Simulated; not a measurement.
# NaLiMnO2: relaxing a made-up structure, part 2 of 2

Starting from a made-up structure for NaLiMnO2, the aim is the relaxed cell, its shortest contacts and, where a second run follows, its electronic structure.

DFT, PBEsol, plane-wave PAW, files of the set soft_1, scalar-relativistic, ferromagnetic start, cell and ions relaxed at zero pressure; PAW set soft_1 (the session's first sound run).

So far: Set-up; Relaxation of the guess. The relaxed cell has a = 3.324, c = 5.927 Å (conventional setting).

## Step 3: Bands of the relaxed cell

A second self-consistent run takes a narrower smearing and the mesh shown in its input; the bands follow along the standard path of the relaxed lattice.

This step: DFT, PBEsol, plane-wave PAW, files of the set soft_1, scalar-relativistic, ferromagnetic start, bands and density of states at the relaxed cell; PAW set soft_1.

Input file input.yaml:

```yaml
crystal:
  lattice:
    - [3.3243412234, 0.0, 0.0]
    - [-1.6621706117, 2.8789639503, 0.0]
    - [0.0, 0.0, 5.9271529731]
  atoms:
    - { symbol: Mn, position: [0.0, 0.0, 0.3798197266], spin: 3.7 }
    - { symbol: Na, position: [0.3333333333, 0.6666666667, 0.9804979208] }
    - { symbol: O, position: [0.0, 0.0, 0.7141469574] }
    - { symbol: O, position: [0.6666666667, 0.3333333333, 0.2489434461] }
    - { symbol: Li, position: [0.6666666667, 0.3333333333, 0.6783919491] }
magnetization:
  spin_polarized: true
kpoints:
  mp_grid: { grid: [10, 10, 6] }
  band_path:
    path:
      - [[0.0, 0.0, 0.0], [0.5, 0.0, 0.0], [0.33333333, 0.33333333, 0.0], [0.0, 0.0, 0.0], [0.0, 0.0, 0.5], [0.5, 0.0, 0.5], [0.33333333, 0.33333333, 0.5], [0.0, 0.0, 0.5]]
      - [[0.5, 0.0, 0.5], [0.5, 0.0, 0.0]]
      - [[0.33333333, 0.33333333, 0.0], [0.33333333, 0.33333333, 0.5]]
    npoints: 8
scf:
  occupations: { method: fermi_dirac, width: 0.03 }
  n_extra_bands: 11
hamiltonian:
  xc: pbesol
  pseudopotentials: { kind: paw, paw: { folder: soft_1 }, xc_functional: pbe }
output:
  forces: true
  stress: true
  write_bands: true
  dos: { projected: true }
  write_density: true
  write_potential: true
  elf: true
  volumetric_format: npy
```

Launch:

```
$ dft run input.yaml --threads 4 --pin off --max-ram 8192MiB --backend cpu --events-out ev --progress --plain --runs-dir out
```

Numbers of over 12 decimals in the logs are rounded to 6 here.

Log:

```text
[...]
Crystal: 5 atoms, lattice volume = 56.727 Å³
Basis set: ecut = 420 eV, 1147 PW (Γ), exchange–correlation on 48×48×80 points (8 copies of the dense FFT grid, shifted against one another)
Bands: 31, of which v1, the nominal top of the filled ones, is band 20 counted from 1 (19 counted from 0)
Symmetry: 6 space group operations
[...]
k-points: 72 of 600 (time reversal used)
[...]
Starting moments: Σ|m| = 3.7 μB on 1 of 5 sites
[...]
SCF iter   1: F=—  HF=-6672.528671 eV  |F-HF|=—  |Δ(HF+E_count)|=         —  Δρ=1.17e-1 (↑1.17e-1 ↓6.38e-2)  dr2=1.08e1  dr2_m=1.55e0  M=4.906 μB ∫|m|=4.906 μB  β_m=0.30  ethr=3.10e-3  ⟨swp⟩=5.1  Hψ=18460  notcnv=0
[...]
SCF iter  12: F=-6671.384907 eV  HF=-6671.384907 eV  |F-HF|=8.79e-9  |Δ(HF+E_count)|=   4.19e-8  Δρ=2.86e-6 (↑2.20e-6 ↓2.86e-6)  dr2=1.19e-8  dr2_m=1.11e-10  M=5.000 μB ∫|m|=5.006 μB  ethr=2.21e-10  ⟨swp⟩=10.9  Hψ=29284  notcnv=0
SCF 1 converged in 12 iterations: F = -6671.384907 eV  dr2 = 1.19e-8
[...]
NSCF: frozen V_eff on 75 k-points
SCF converged after 12 iterations
Magnetization: 5.0000 μB (22.0000 up, 17.0000 down)
Absolute magnetization: 5.0056 μB (∫|ρ↑−ρ↓|, with the PAW one-centre terms)
[...]
Per-site moments (μB) at R_I (Å): [(3.748315, 0.817414), (0.010839, 1.025131), (0.098444, 0.796527), (0.210662, 0.853934), (0.00456457, 0.796527)]
Free energy (F): -6671.384907 eV
[...]
Internal energy: -6671.384671 eV  (E = F + TS)
E sigma→0 (E₀):  -6671.384789 eV
Entropy (-TS):   -0.000236 eV (-0.047 meV/atom)
Fermi energy:    8.151702 eV
[...]
--- Forces (eV/Å), atoms counted from 1 ---
  atom   1  Mn    -0.00000000     0.00000000     0.00206061
  atom   2  Na     0.00000000     0.00000000     0.00122878
  atom   3  O      0.00000000    -0.00000000    -0.00177468
  atom   4  O      0.00000000     0.00000000    -0.00046989
  atom   5  Li     0.00000000     0.00000000    -0.00106789
  max |Σ_I F_I| component: 2.31e-5 eV/Å
--- Stress (GPa, compression-positive) ---
        0.014477       0.000000      -0.000000
        0.000000       0.014477       0.000000
        0.000000       0.000000      -0.013099
  P = ⅓ Tr σ = 0.0053 GPa (0.053 kbar)
--- Band table (eV; the first three rows and the last of 144) ---
  k-point 0 ↑: bands = [... 16 lower, 4.6638, 6.2082, 6.2082, 7.5415, 8.0642, 8.0709, 8.0709, 13.0214, ... 7 higher]
  k-point 1 ↑: bands = [... 16 lower, 4.6613, 6.2183, 6.2183, 7.4033, 8.0644, 8.0644, 8.4078, 12.3642, ... 7 higher]
  k-point 2 ↑: bands = [... 16 lower, 4.6564, 6.2388, 6.2388, 7.2772, 8.0512, 8.0512, 9.0498, 11.5036, ... 7 higher]
  k-point 71 ↓: bands = [... 16 lower, 4.9395, 8.9421, 9.6475, 10.3273, 10.4808, 10.9673, 13.6443, 14.8121, ... 7 higher]
```

Run time: 12 s. Hardware: 4 threads of Arm Neoverse V2, shared host; peak memory 0.54 GiB; 44 s of CPU time.

Reading the cycles: dr2 is the Hartree energy of the density residual (eV), the measure of convergence; HF is the Harris–Foulkes estimate of the energy, which meets the free energy F at convergence.

Numbers from this step:

| Property | Result |
| --- | --- |
| free energy | -6671.3849 eV |
| energy at zero smearing | -6671.3848 eV |
| Fermi energy | 8.152 eV |
| gap by band count | 1.78e-15 eV |
| site moments | 3.748, 0.01084, 0.09844, 0.2107, 0.004565 μB |
| pressure | 0.005285 GPa |

bands.tsv at the labelled points (eV, zero at the Fermi level; the bands that come nearest the Fermi level along the path):

```
point  band_18_up  band_19_up  band_20_up  band_21_up  band_22_up  band_17_dn  band_18_dn  band_19_dn
    Γ       -1.94       -0.61       -0.09       -0.08       -0.08        0.55        1.69        1.69
    M       -2.06       -1.79       -1.34       -0.73        4.25        1.03        1.68        2.03
    K       -1.76       -1.50       -1.26       -1.25        5.45        0.78        1.69        1.90
    Γ       -1.94       -0.61       -0.09       -0.08       -0.08        0.55        1.69        1.69
    A       -1.90       -0.91       -0.11       -0.11        1.33        1.49        1.72        1.72
    L       -2.01       -1.87       -1.03       -0.75        3.47        1.12        1.54        2.04
    H       -1.91       -1.31       -1.21       -1.09        4.93        0.76        1.49        2.22
    A       -1.90       -0.91       -0.11       -0.11        1.33        1.49        1.72        1.72
    L       -2.01       -1.87       -1.03       -0.75        3.47        1.12        1.54        2.04
    M       -2.06       -1.79       -1.34       -0.73        4.25        1.03        1.68        2.03
    K       -1.76       -1.50       -1.26       -1.25        5.45        0.78        1.69        1.90
    H       -1.91       -1.31       -1.21       -1.09        4.93        0.76        1.49        2.22
```

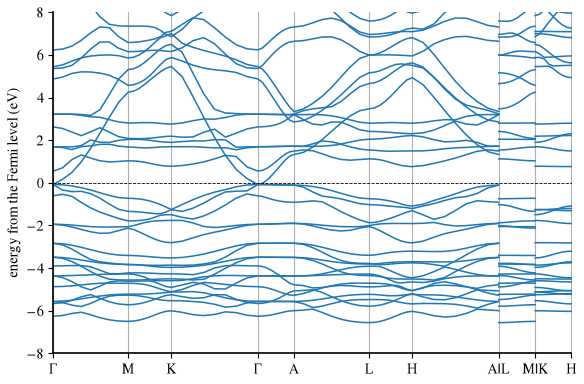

Bands along the path. 22 bands lie wholly below the window drawn.

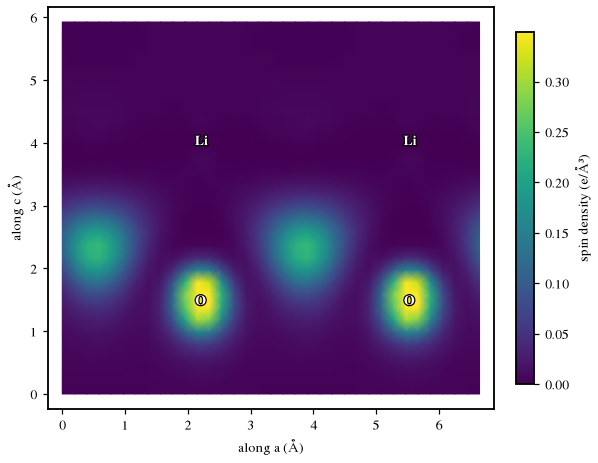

Spin density in the ac plane at fractional y = 0.333, with atoms of O and Li within 0.2 Å of it.

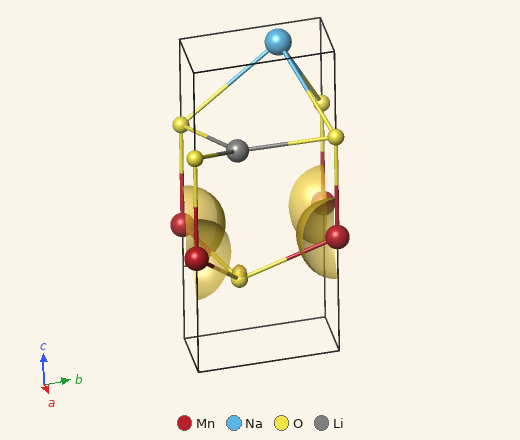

Surface of spin density = 0.38 e/Å³, which holds about 70 % of the integral of its size.

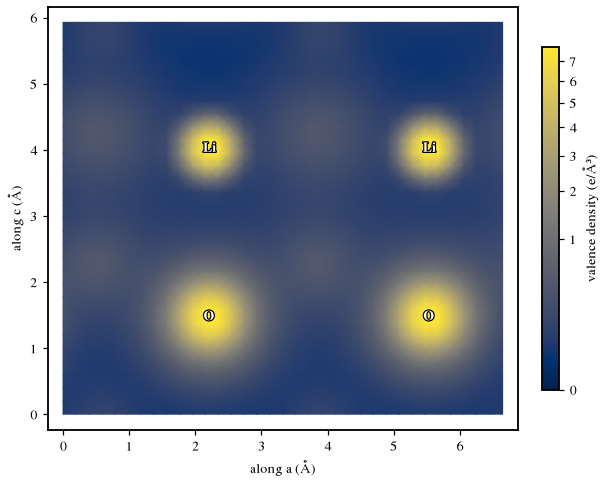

Valence density in the ac plane at fractional y = 0.333, with atoms of O and Li within 0.2 Å of it. It is the smooth field of the valence electrons, not physical close to the nuclei. The colour scale is stretched toward low values.

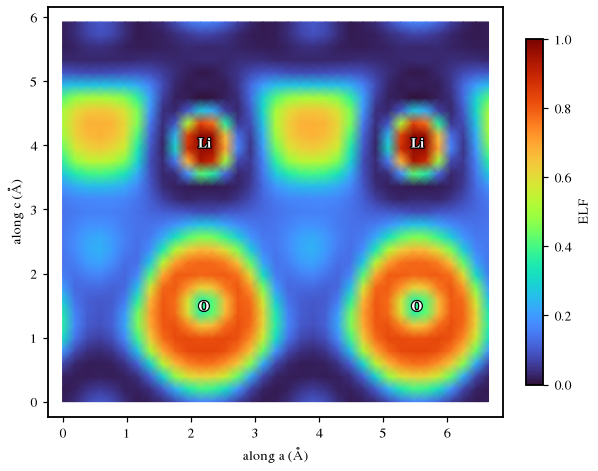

ELF in the ac plane at fractional y = 0.333, with atoms of O and Li within 0.2 Å of it. It is the smooth field of the valence electrons, not physical close to the nuclei.

## Step 4: Summary of results

```
space group, relaxed : P3m1
conventional cell    : a = 3.324, b = 3.324, c = 5.927 Å; α = 90.0°, β = 90.0°, γ = 120.0°
volume per atom      : 11.35 Å³ (guess 10.14)
total moment         : 5.00 μB in the cell of 5 atoms
```

NaLiMnO2 relaxes to P3m1 with a = 3.324, b = 3.324 and c = 5.927 Å. The guessed volume was 11 % too small. The space group P3m1 was held in the relaxation, so the end point is a stationary structure within it and may be a saddle against distortions or other arrangements. The input starts from parallel moments, and no other start was typed. Bands cross the Fermi level, so it is a metal or semimetal at this level. Semilocal functionals can close a small real gap, so this isn't settled for compounds with anions. On the 10×10×6 mesh with the narrower smearing (relaxed on 10×10×5) the largest force component is 0.002 eV/Å and the largest stress component is 0.014 GPa, within the relaxation's thresholds of 0.015 eV/Å and 0.05 GPa. The cutoff wasn't tested. No dispersion term is used, so weakly bound directions may come out too long. Nothing here tests whether the compound is stable against decomposition.

[Logs are printed without paths, hosts, clocks, repeated set-up lines and the standing remarks that a program may print on its own settings, such as how far it seeks lower states.]

[Hosts, paths, dates, database ids (printed as entryN), source tags and the programs' standing remarks are cut or masked in the printed files.]
